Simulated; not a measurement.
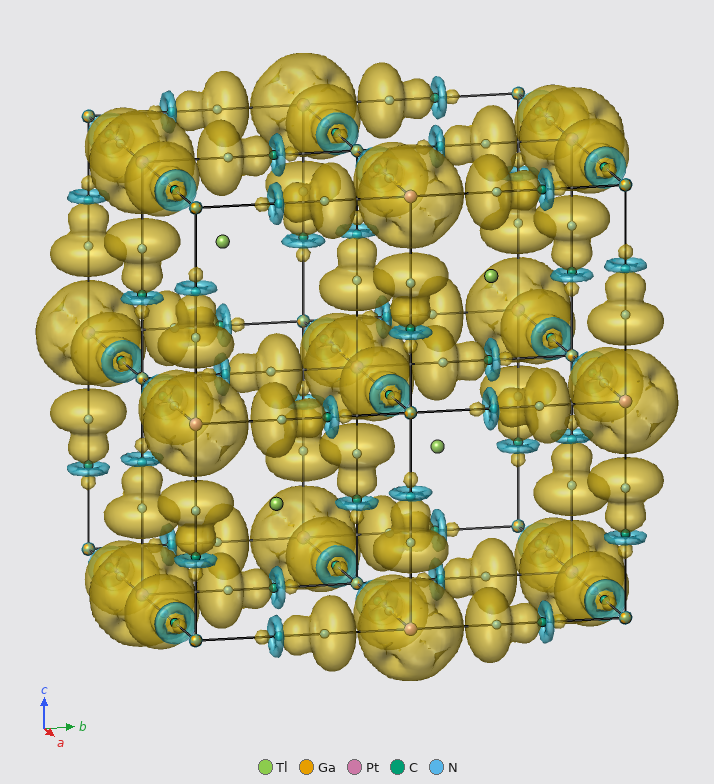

The picture shows: TlGaPtC$_{6}$N$_{6}$. Isosurfaces of the magnetisation density (up minus down) at +0.008 (yellow) and −0.008 e/Å³ (cyan), seen slightly off an axis. Sticks mark near contacts.

Space group F-43m; a structure generated by program, which may or may not match a known phase; spin-polarised.

All numbers below come from DFT PBE, scalar-relativistic, plane waves, PAW.

The density is the valence pseudo-density of a PAW calculation; it isn't the true density close to the nuclei.

TlGaPtC$_{6}$N$_{6}$, 60 atoms, a = 11.02 Å, b = 11.02 Å, c = 11.02 Å, α = 90.00°, β = 90.00°, γ = 90.00°.

Which atoms carry the moments, and with what signs?

The largest spin moments sit on Pt: +1.2 μB (×4) in one cell of 60 atoms, with smaller moments on other sites: N (up to +0.05 μB): parallel main moments, as they must be, since the calculation's own cell holds one magnetic site. The cell of the calculation (15 atoms) carries 2.0 μB of net spin moment.

Cost: the PBE cell relaxation behind this (15 atoms in its input) needed 2.4 min on one thread of AMD EPYC 7B13 (Zen 3), with a peak memory of 0.83 GiB. The host was shared, and the program was a development build.
